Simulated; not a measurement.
```xyz
4

C     0.0000    0.0000   -2.3497
Br    0.0000    0.0000    2.8704
Cu    0.0000    0.0000    0.6804
O     0.0000    0.0000   -1.2011
```

Geometry: r2SCAN-D4/def2-SVP.

Theory: isolated molecule in a Gaussian basis; Kohn-Sham density functional theory, functional PBE0.

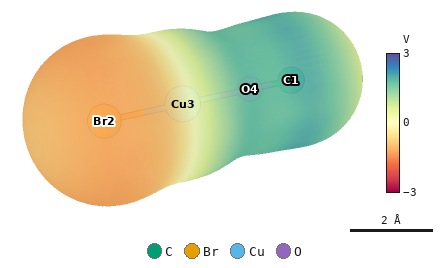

CBrCuO. The molecular electrostatic potential painted on the density surface at 0.002 e/bohr³, seen at a tilt; red is negative and blue positive.

### Describe the electrostatic potential map.

The most negative region (about −1.2 V) lies over Br2, the most positive (about +2.0 V) over C1.

Run time: the run behind this (4 atoms in its input) needed 6.9 s of wall time on 2 threads of Arm Neoverse V2. The host was shared, so the time is rough. The program was a development build.
